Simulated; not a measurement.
# C: a trial structure relaxed, part 2 of 4

The task: take a trial cell of C to zero force and stress.

DFT PBE, scalar-relativistic, plane waves, PAW. The steps go on from the part before.

**4. A loose first relaxation**

File input.yaml:

```yaml
crystal:
  lattice:
    - [1.58163505, 0.0, 0.0]
    - [0.0, 1.58163505, 0.0]
    - [0.0, 0.0, 2.33784125]
  atoms:
    - { symbol: C, position: [0.0, 0.0, 0.0] }
basis:
  ecutwfc: 420
kpoints:
  mp_grid: { grid: [10, 10, 8] }
hamiltonian:
  xc: pbe
scf:
  occupations: { method: gaussian, width: 0.1 }
  lower_state_search: "off"
output:
  forces: true
  stress: true
  eigenvalues: true
relax:
  adjacent_minimum: "off"
  f_tol: 0.04
  max_steps: 70
  cell: { stress_tol: 0.4 }
```

Launch:

```bash
$ dft run input.yaml --threads 1 --pin off --max-ram 2560MiB --backend cpu --events-out ev --progress --plain --runs-dir out
```

Log:

```text
Warning: RAYON_NUM_THREADS=1 ignored (pool sized by the plan → 1); use --threads N
Engine: dft, x86_64-unknown-linux-gnu
Pseudopotentials: kind: paw
Pseudopotential: C, paw, valence charge 4, recommended cutoff 420 eV (normal), C.paw
Functional definition: PBE
  parameter kappa = 0.804
  parameter beta = 0.06672455060314922
  exchange = pbe_x(kappa = kappa, mu = beta*pi^2/3)
  correlation = pbe_c(beta = beta)
Crystal: 1 atoms, lattice volume = 5.848 Å³
Basis set: ecut = 420 eV, 123 PW (Γ), exchange–correlation on 24×24×32 points (8 copies of the dense FFT grid, shifted against one another)
Bands: 6, of which v1, the nominal top of the filled ones, is band 2 counted from 1 (1 counted from 0)
Symmetry: 16 space group operations
Space group: P4/mmm (ITA 123), of the structure as read, at distance tolerance 1.8e-5 Å
k-points: 105 of 800
Non-local potential: C, projectors of the file, l = 0: 2, l = 1: 2, l = 2: 1
PAW form: soft (Blöchl's): semilocal exchange-correlation on the pseudo side does not see the compensation charge
PAW one-centre angular grid: C, 110 points (default); XC on 64 Gauss nodes
Initial density: superposition of atomic densities (neutral atoms: chi_scale 0, normalization atom), corrected by the library's trained network
Initial wavefunctions: pseudopotential atomic-orbital guess
Functional: x = pbe(κ = 0.804, μ = 0.2195149727645171), c = pbe(β = 0.06672455060314922)
SCF iter   1: F=—  HF=-248.191703 eV  |F-HF|=—  |Δ(HF+E_count)|=         —  Δρ=2.23e-2  dr2=1.96e-2  ethr=1.77e-3  ⟨swp⟩=5.0  Hψ=5018  notcnv=0
preconditioner: auto → none  [metal: Δε(μ)=0.073 eV  Ē_g=25.850 eV  σ=0.100 eV  W_gap=0.40  n_scr=0 (ndim 8)  ℏωp=30.7 eV  f_vac=0.000  D(μ)=0.34/eV (n_scr^D=2)]
SCF iter   2: F=—  HF=-248.184954 eV  |F-HF|=—  |Δ(HF+E_count)|=   6.75e-3  Δρ=8.74e-3  dr2=2.48e-3  ethr=4.91e-4  ⟨swp⟩=1.0  Hψ=1472  notcnv=0
SCF iter   3: F=—  HF=-248.184188 eV  |F-HF|=—  |Δ(HF+E_count)|=   7.66e-4  Δρ=9.52e-4  dr2=1.99e-5  ethr=6.19e-5  ⟨swp⟩=1.7  Hψ=752  notcnv=0
SCF iter   4: F=—  HF=-248.184207 eV  |F-HF|=—  |Δ(HF+E_count)|=   1.88e-5  Δρ=8.92e-5  dr2=2.41e-7  ethr=4.98e-7  ⟨swp⟩=2.0  Hψ=781  notcnv=0
iter 5 did not close the SCF: its close was put off for the readings that it lacked (scf_convergence_deferred on its scf_iter line)
SCF iter   5: F=-248.184207 eV  HF=-248.184207 eV  |F-HF|=1.81e-9  |Δ(HF+E_count)|=   7.81e-8  Δρ=1.23e-5  dr2=5.39e-9  ethr=6.03e-9  ⟨swp⟩=2.1  Hψ=800  notcnv=0
SCF iter   6: F=-248.184207 eV  HF=-248.184207 eV  |F-HF|=2.96e-12  |Δ(HF+E_count)|=   1.17e-9  Δρ=1.04e-6  dr2=3.85e-11  ethr=1.35e-10  ⟨swp⟩=2.0  Hψ=1953  notcnv=0
SCF 1 converged in 6 iterations: F = -248.184207 eV  dr2 = 3.85e-11
relax step   1: F+E_penalty+E_count = -248.18420660 eV  Δ(F+E_penalty+E_count) = +0.000e0 eV  max|allowed force component| = 0.000e0 eV/Å  Δτ_max = 0.0000 Å  P = +40.542 GPa  Ω = 5.848 Å³  (6 SCF iters, dr2 threshold 1.00e-7 eV, accepted)
Crystal: 1 atoms, lattice volume = 6.297 Å³
Basis set: ecut = 420 eV, 125 PW (Γ), exchange–correlation on 24×24×32 points (8 copies of the dense FFT grid, shifted against one another)
Initial density: handed on by an earlier stage of this run
Initial wavefunctions: those handed on with the density
iter 1 solved again at ethr=1.77e-4 eV; its pass at ethr=3.10e-3 eV (dr2=7.07e-3 eV) is discarded
SCF iter   1: F=—  HF=-248.267599 eV  |F-HF|=—  |Δ(HF+E_count)|=         —  Δρ=1.03e-2  dr2=6.85e-3  ethr=1.77e-4  ⟨swp⟩=1.0  Hψ=6431  notcnv=0
preconditioner: auto → none  [metal: Δε(μ)=0.081 eV  Ē_g=24.862 eV  σ=0.100 eV  W_gap=0.40  n_scr=0 (ndim 8)  ℏωp=29.6 eV  f_vac=0.000  D(μ)=0.30/eV (n_scr^D=2)]
SCF iter   2: F=—  HF=-248.265453 eV  |F-HF|=—  |Δ(HF+E_count)|=   2.15e-3  Δρ=3.44e-3  dr2=7.05e-4  ethr=1.71e-4  ⟨swp⟩=1.4  Hψ=694  notcnv=0
SCF iter   3: F=—  HF=-248.265353 eV  |F-HF|=—  |Δ(HF+E_count)|=   1.00e-4  Δρ=4.97e-4  dr2=6.24e-6  ethr=1.76e-5  ⟨swp⟩=2.1  Hψ=796  notcnv=0
SCF iter   4: F=—  HF=-248.265345 eV  |F-HF|=—  |Δ(HF+E_count)|=   7.58e-6  Δρ=1.65e-5  dr2=8.38e-9  ethr=2.50e-9  ⟨swp⟩=3.8  Hψ=3784  notcnv=0
SCF iter   5: F=-248.265345 eV  HF=-248.265345 eV  |F-HF|=3.19e-10  |Δ(HF+E_count)|=   1.14e-8  Δρ=2.25e-6  dr2=8.62e-11  ethr=2.09e-10  ⟨swp⟩=1.5  Hψ=1798  notcnv=0
SCF 2 converged in 5 iterations: F = -248.265345 eV  dr2 = 8.62e-11
relax step   2: F+E_penalty+E_count = -248.26534500 eV  Δ(F+E_penalty+E_count) = -8.114e-2 eV  max|allowed force component| = 0.000e0 eV/Å  Δτ_max = 0.0000 Å  P = +18.413 GPa  Ω = 6.297 Å³  energy of the carried Pulay correction = -2.447e-3 eV  (5 SCF iters, dr2 threshold 1.00e-7 eV, accepted)
Crystal: 1 atoms, lattice volume = 6.671 Å³
iter 1 solved again at ethr=8.64e-5 eV; its pass at ethr=3.10e-3 eV (dr2=3.46e-3 eV) is discarded
SCF iter   1: F=—  HF=-248.301437 eV  |F-HF|=—  |Δ(HF+E_count)|=         —  Δρ=6.54e-3  dr2=3.28e-3  ethr=8.64e-5  ⟨swp⟩=1.0  Hψ=6383  notcnv=0
preconditioner: auto → none  [metal: Δε(μ)=0.032 eV  Ē_g=24.179 eV  σ=0.100 eV  W_gap=0.18  n_scr=2 (ndim 8)  ℏωp=28.8 eV  f_vac=0.000  D(μ)=0.37/eV (n_scr^D=2)]
SCF iter   2: F=—  HF=-248.300493 eV  |F-HF|=—  |Δ(HF+E_count)|=   9.44e-4  Δρ=2.19e-3  dr2=3.33e-4  ethr=8.20e-5  ⟨swp⟩=1.5  Hψ=721  notcnv=0
SCF iter   3: F=—  HF=-248.300483 eV  |F-HF|=—  |Δ(HF+E_count)|=   1.05e-5  Δρ=3.95e-4  dr2=3.87e-6  ethr=8.31e-6  ⟨swp⟩=2.2  Hψ=819  notcnv=0
SCF iter   4: F=—  HF=-248.300426 eV  |F-HF|=—  |Δ(HF+E_count)|=   5.70e-5  Δρ=1.03e-5  dr2=2.36e-9  ethr=2.50e-9  ⟨swp⟩=3.4  Hψ=3638  notcnv=0
SCF iter   5: F=-248.300426 eV  HF=-248.300426 eV  |F-HF|=1.57e-10  |Δ(HF+E_count)|=   8.95e-9  Δρ=1.38e-6  dr2=3.33e-11  ethr=5.89e-11  ⟨swp⟩=1.0  Hψ=1788  notcnv=0
SCF 3 converged in 5 iterations: F = -248.300426 eV  dr2 = 3.33e-11
relax step   3: F+E_penalty+E_count = -248.30042600 eV  Δ(F+E_penalty+E_count) = -3.508e-2 eV  max|allowed force component| = 0.000e0 eV/Å  Δτ_max = 0.0000 Å  P = +7.416 GPa  Ω = 6.671 Å³  energy of the carried Pulay correction = -4.348e-3 eV  (5 SCF iters, dr2 threshold 1.00e-7 eV, accepted)
[... from here on, the SCF cycles and remarks between the steps are left out ...]
relax step   4: F+E_penalty+E_count = -248.31869316 eV  Δ(F+E_penalty+E_count) = -1.827e-2 eV  max|allowed force component| = 0.000e0 eV/Å  Δτ_max = 0.0000 Å  P = +0.553 GPa  Ω = 7.011 Å³  energy of the carried Pulay correction = -5.982e-3 eV  (5 SCF iters, dr2 threshold 1.00e-7 eV, accepted)
relax step   5: F+E_penalty+E_count = -248.32674637 eV  Δ(F+E_penalty+E_count) = -8.053e-3 eV  max|allowed force component| = 0.000e0 eV/Å  Δτ_max = 0.0000 Å  P = -0.820 GPa  Ω = 7.286 Å³  energy of the carried Pulay correction = -7.241e-3 eV  (4 SCF iters, dr2 threshold 1.00e-7 eV, accepted)
relax step   6: F+E_penalty+E_count = -248.32629371 eV  Δ(F+E_penalty+E_count) = +4.527e-4 eV  max|allowed force component| = 0.000e0 eV/Å  Δτ_max = 0.0000 Å  P = -0.829 GPa  Ω = 7.532 Å³  energy of the carried Pulay correction = -8.319e-3 eV  (4 SCF iters, dr2 threshold 1.00e-7 eV, accepted)
relax step   7: F+E_penalty+E_count = -248.32796246 eV  Δ(F+E_penalty+E_count) = -1.669e-3 eV  max|allowed force component| = 0.000e0 eV/Å  Δτ_max = 0.0000 Å  P = -0.551 GPa  Ω = 7.454 Å³  energy of the carried Pulay correction = -7.980e-3 eV  (3 SCF iters, dr2 threshold 1.00e-7 eV, accepted)
relax step   8: F+E_penalty+E_count = -248.32877326 eV  Δ(F+E_penalty+E_count) = -8.108e-4 eV  max|allowed force component| = 0.000e0 eV/Å  Δτ_max = 0.0000 Å  P = -0.074 GPa  Ω = 7.368 Å³  energy of the carried Pulay correction = -7.603e-3 eV  (4 SCF iters, dr2 threshold 1.00e-7 eV, accepted)
relax step   9: F+E_penalty+E_count = -248.32871856 eV  Δ(F+E_penalty+E_count) = +5.470e-5 eV  max|allowed force component| = 0.000e0 eV/Å  Δτ_max = 0.0000 Å  P = -0.042 GPa  Ω = 7.387 Å³  energy of the carried Pulay correction = -7.687e-3 eV  (3 SCF iters, dr2 threshold 1.00e-7 eV, accepted)
relax step  10: F+E_penalty+E_count = -248.36676796 eV  Δ(F+E_penalty+E_count) = -3.805e-2 eV  max|allowed force component| = 0.000e0 eV/Å  Δτ_max = 0.0000 Å  P = +4.502 GPa  Ω = 7.387 Å³  stress off target by 9.29e0 GPa  SCF on the basis re-selected at this cell (its energy is not comparable with the rows above)  (5 SCF iters)
relax step  11: F+E_penalty+E_count = -248.38077621 eV  Δ(F+E_penalty+E_count) = -1.401e-2 eV  max|allowed force component| = 0.000e0 eV/Å  Δτ_max = 0.0000 Å  P = +3.883 GPa  Ω = 7.680 Å³  energy of the carried Pulay correction = -1.490e-3 eV  (4 SCF iters, dr2 threshold 1.00e-7 eV, accepted)
relax step  12: F+E_penalty+E_count = -248.38842909 eV  Δ(F+E_penalty+E_count) = -7.653e-3 eV  max|allowed force component| = 0.000e0 eV/Å  Δτ_max = 0.0000 Å  P = +2.578 GPa  Ω = 7.989 Å³  energy of the carried Pulay correction = -3.460e-3 eV  (4 SCF iters, dr2 threshold 1.00e-7 eV, accepted)
relax step  13: F+E_penalty+E_count = -248.38892845 eV  Δ(F+E_penalty+E_count) = -4.994e-4 eV  max|allowed force component| = 0.000e0 eV/Å  Δτ_max = 0.0000 Å  P = +0.213 GPa  Ω = 8.316 Å³  energy of the carried Pulay correction = -6.065e-3 eV  (5 SCF iters, dr2 threshold 1.00e-7 eV, accepted)
relax step  14: F+E_penalty+E_count = -248.38903358 eV  Δ(F+E_penalty+E_count) = -1.051e-4 eV  max|allowed force component| = 0.000e0 eV/Å  Δτ_max = 0.0000 Å  P = -0.004 GPa  Ω = 8.306 Å³  energy of the carried Pulay correction = -5.978e-3 eV  (3 SCF iters, dr2 threshold 1.00e-7 eV, accepted)
relax step  15: F+E_penalty+E_count = -248.39950615 eV  Δ(F+E_penalty+E_count) = -1.047e-2 eV  max|allowed force component| = 0.000e0 eV/Å  Δτ_max = 0.0000 Å  P = +0.566 GPa  Ω = 8.306 Å³  stress off target by 2.05e0 GPa  SCF on the basis re-selected at this cell (its energy is not comparable with the rows above)  (5 SCF iters)
relax step  16: F+E_penalty+E_count = -248.40034278 eV  Δ(F+E_penalty+E_count) = -8.366e-4 eV  max|allowed force component| = 0.000e0 eV/Å  Δτ_max = 0.0000 Å  P = +0.267 GPa  Ω = 8.487 Å³  energy of the carried Pulay correction = -7.201e-4 eV  (4 SCF iters, dr2 threshold 1.00e-7 eV, accepted)
relax step  17: F+E_penalty+E_count = -248.40026635 eV  Δ(F+E_penalty+E_count) = +7.643e-5 eV  max|allowed force component| = 0.000e0 eV/Å  Δτ_max = 0.0000 Å  P = +0.067 GPa  Ω = 8.607 Å³  energy of the carried Pulay correction = -1.255e-3 eV  (4 SCF iters, dr2 threshold 1.00e-7 eV, accepted)
relax step  18: F+E_penalty+E_count = -248.40019852 eV  Δ(F+E_penalty+E_count) = +6.783e-5 eV  max|allowed force component| = 0.000e0 eV/Å  Δτ_max = 0.0000 Å  P = +0.175 GPa  Ω = 8.903 Å³  energy of the carried Pulay correction = -2.784e-3 eV  (4 SCF iters, dr2 threshold 1.00e-7 eV, accepted)
relax step  19: F+E_penalty+E_count = -248.39820593 eV  Δ(F+E_penalty+E_count) = +1.993e-3 eV  max|allowed force component| = 0.000e0 eV/Å  Δτ_max = 0.0000 Å  P = +0.178 GPa  Ω = 9.189 Å³  energy of the carried Pulay correction = -4.591e-3 eV  (4 SCF iters, dr2 threshold 1.00e-7 eV, rejected (line search))
relax step  20: F+E_penalty+E_count = -248.39972147 eV  Δ(F+E_penalty+E_count) = +4.770e-4 eV  max|allowed force component| = 0.000e0 eV/Å  Δτ_max = 0.0000 Å  P = +0.008 GPa  Ω = 9.031 Å³  energy of the carried Pulay correction = -3.551e-3 eV  (5 SCF iters, accepted)
relax step  21: F+E_penalty+E_count = -248.40531938 eV  Δ(F+E_penalty+E_count) = -5.598e-3 eV  max|allowed force component| = 0.000e0 eV/Å  Δτ_max = 0.0000 Å  P = +0.302 GPa  Ω = 9.031 Å³  stress off target by 1.13e0 GPa  SCF on the basis re-selected at this cell (its energy is not comparable with the rows above)  (5 SCF iters)
relax step  22: F+E_penalty+E_count = -248.40555916 eV  Δ(F+E_penalty+E_count) = -2.398e-4 eV  max|allowed force component| = 0.000e0 eV/Å  Δτ_max = 0.0000 Å  P = +0.222 GPa  Ω = 9.180 Å³  energy of the carried Pulay correction = -5.661e-4 eV  (4 SCF iters, dr2 threshold 1.00e-7 eV, accepted)
relax step  23: F+E_penalty+E_count = -248.40517285 eV  Δ(F+E_penalty+E_count) = +3.863e-4 eV  max|allowed force component| = 0.000e0 eV/Å  Δτ_max = 0.0000 Å  P = +0.056 GPa  Ω = 9.352 Å³  energy of the carried Pulay correction = -1.293e-3 eV  (4 SCF iters, dr2 threshold 1.00e-7 eV, accepted)
iter 1 solved again at ethr=3.88e-7 eV; its pass at ethr=3.10e-3 eV (dr2=1.55e-5 eV) is discarded
SCF iter   1: F=—  HF=-248.406696 eV  |F-HF|=—  |Δ(HF+E_count)|=         —  Δρ=2.72e-4  dr2=1.05e-6  ethr=3.88e-7  ⟨swp⟩=2.0  Hψ=6867  notcnv=0
preconditioner: auto → LDOS  [insulator: Δε(μ)=0.129 eV  Ē_g=21.470 eV  σ=0.100 eV  W_gap=0.59  n_scr=2 (ndim 8)  ℏωp=24.3 eV  f_vac=0.011  D(μ)=0.27/eV (n_scr^D=2)  ε∞_Penn≈2.3  β→1.0]
SCF iter   2: F=—  HF=-248.406716 eV  |F-HF|=—  |Δ(HF+E_count)|=   2.01e-5  Δρ=2.57e-5  dr2=2.70e-8  ethr=2.63e-8  ⟨swp⟩=2.0  Hψ=840  notcnv=0
SCF iter   3: F=-248.406716 eV  HF=-248.406716 eV  |F-HF|=5.07e-10  |Δ(HF+E_count)|=   1.02e-8  Δρ=2.76e-6  dr2=1.99e-10  ethr=1.60e-11  ⟨swp⟩=2.9  Hψ=2105  notcnv=0
SCF 24 converged in 3 iterations: F = -248.406716 eV  dr2 = 1.99e-10
relax step  24: F+E_penalty+E_count = -248.40671608 eV  Δ(F+E_penalty+E_count) = -1.543e-3 eV  max|allowed force component| = 0.000e0 eV/Å  Δτ_max = 0.0000 Å  P = +0.121 GPa  Ω = 9.352 Å³  stress off target by 3.22e-1 GPa  SCF on the basis re-selected at this cell (its energy is not comparable with the rows above)  (3 SCF iters)
basis re-selected at this cell: Δ(F+E_penalty+E_count) = -1.543e-3 eV, ΔP = +0.064 GPa vs the last step (what re-selecting the basis moved, of the pressure what is left beyond the Pulay correction that the steps carried, after the strain that the cell walked since its last selection, with what the two solves' SCF thresholds leave and, on support functions, any second-order correction that the steps lacked; it is no measure of the basis error at this ecutwfc). This SCF's stress stands 3.22e-1 GPa from its target on what of the cell is left free (relax.cell.stress_tol is 4.00e-1 GPa) and its largest allowed force component is 0.00e0 eV/Å (relax.f_tol is 4.00e-2 eV/Å): within both
SCF converged after 3 iterations
Free energy (F): -248.406716 eV
Harris-Foulkes:  -248.406716 eV  (|F-HF|=5.07e-10)
Internal energy: -248.405349 eV  (E = F + TS)
E sigma→0 (E₀):  -248.406032 eV
Entropy (-TS):   -0.001367 eV (-1.367 meV/atom)
Fermi energy:    6.416613 eV
--- Per-component energies (eV) ---
  E_band       = -7.373223
  E_kinetic    = 86.278457
  E_local      = -151.242683  (includes V_loc(G=0)·N_el)
  E_nonlocal   = 27.365566
  E_hartree    = 47.164508
  E_xc         = -47.227009
  E_vxc        = -58.456547  (∫ρ·V_xc dr)
  E_paw        = -98.428548  (= ΣΔE_a)
  E_vpaw       = -5.646923  (= ΣTr[D̂ρ^β])
  E_aug_tail   = 0.000007  (compensation charges beyond the density's cutoff)
  E_ewald      = -112.315647
  E_smearing   = -0.001367  (= −TS)
  E_closure    = 0.000000  (closes the sum)
  Σ components = -248.406716   (vs F -248.406716, Δ=0.00e0)
--- Forces (eV/Å), atoms counted from 1 ---
  atom   1  C      0.00000000     0.00000000     0.00000000
  max |Σ_I F_I| component: 9.24e-33 eV/Å
--- Stress (GPa, compression-positive) ---
        0.019973       0.000000      -0.000000
        0.000000       0.019973       0.000000
       -0.000000       0.000000       0.322254
  P = ⅓ Tr σ = 0.1207 GPa (1.207 kbar)
--- Band table (eV; the first three rows and the last of 105) ---
  k-point 0: bands = ["-13.3646", "-0.2265", "10.3463", "21.9994", "21.9994", "31.7428"]
  k-point 1: bands = ["-13.3403", "-0.4732", "10.9755", "22.0021", "22.0021", "30.0677"]
  k-point 2: bands = ["-13.2804", "-1.0093", "12.6294", "22.0045", "22.0045", "26.8226"]
  k-point 104: bands = ["3.1932", "3.1932", "14.1906", "14.8042", "20.2750", "30.5820"]
--- Relaxed structure (20 steps of the walk, 19 accepted, 4 SCFs on fresh bases) ---
  F+E_penalty+E_count = -248.40671608 eV   max|allowed force component| = 0.000e0 eV/Å   (the final SCF, on the basis selected at the relaxed cell)
  cell:  # Å, volume = 9.3523 Å³
    - [1.6148173314133565, -1.36525393754412e-32, -1.733834291593062e-31]
    - [-1.4582433698226667e-32, 1.6148173314133565, 7.709669294366795e-32]
    - [-2.622778345642248e-31, 1.1395791273232775e-31, 3.5865209150329114]
  atoms:
    - { symbol: C, position: [0.0, 0.0, 0.0] }
```

It took 34 s on 1 thread of Intel Xeon at 2.50GHz (Skylake/Cascade Lake), shared host; peak memory 0.28 GiB.

Step by step:

```
step  E - E(step 1) (eV/cell)  largest force component (eV/Å)  pressure (GPa)  volume (Å³)
   1                   0.0000                          0.0000           40.54         5.85
   2                  -0.0811                          0.0000           18.41         6.30
   3                  -0.1162                          0.0000            7.42         6.67
   4                  -0.1345                          0.0000            0.55         7.01
   5                  -0.1425                          0.0000           -0.82         7.29
   6                  -0.1421                          0.0000           -0.83         7.53
   7                  -0.1438                          0.0000           -0.55         7.45
   8                  -0.1446                          0.0000           -0.07         7.37
   9                  -0.1445                          0.0000           -0.04         7.39
  10                  -0.1826                          0.0000            4.50         7.39
  11                  -0.1966                          0.0000            3.88         7.68
  12                  -0.2042                          0.0000            2.58         7.99
  13                  -0.2047                          0.0000            0.21         8.32
  14                  -0.2048                          0.0000            0.00         8.31
  15                  -0.2153                          0.0000            0.57         8.31
  16                  -0.2161                          0.0000            0.27         8.49
  17                  -0.2161                          0.0000            0.07         8.61
  18                  -0.2160                          0.0000            0.17         8.90
  19                  -0.2140                          0.0000            0.18         9.19
  20                  -0.2155                          0.0000            0.01         9.03
  21                  -0.2211                          0.0000            0.30         9.03
  22                  -0.2214                          0.0000            0.22         9.18
  23                  -0.2210                          0.0000            0.06         9.35
  24                  -0.2225                          0.0000            0.12         9.35
```

Step 1 is the start. Steps 10, 15, 21, 24 each repeat the geometry before them on a plane-wave basis chosen anew, so the energy can jump there without any move. Step 19 was tried and not accepted. The walk judges its steps with a correction for the finite basis (Pulay term) that this column leaves out, so accepted steps can climb here and lower ones be refused.

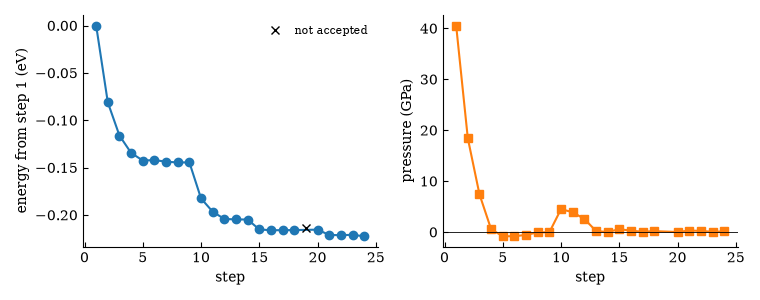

Energy and pressure along the relaxation.

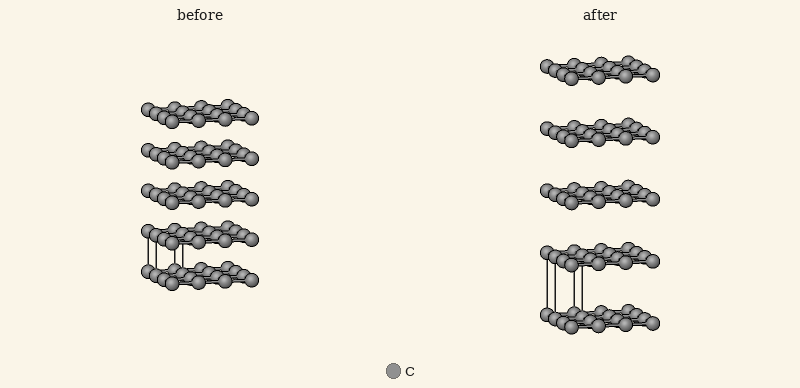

Before and after, at one scale.

|  | before | after | change |
| --- | --- | --- | --- |
| a (Å) | 1.582 | 1.615 | +2.1 % |
| b (Å) | 1.582 | 1.615 | +2.1 % |
| c (Å) | 2.338 | 3.587 | +53.4 % |
| volume (Å³/atom) | 5.85 | 9.35 | +59.9 % |
| shortest distance (Å) | 1.582 | 1.615 | +2.1 % |
| space group (0.01 Å) | P4/mmm | P4/mmm | same |

The end holds layers, chains or molecules that no bond joins, and this functional has no dispersion term, so the space between them comes out too large.

Forces and stress were held to the start's 16 operations: a distortion of lower symmetry was not tested.

(Part 2 of 4 ends here.)
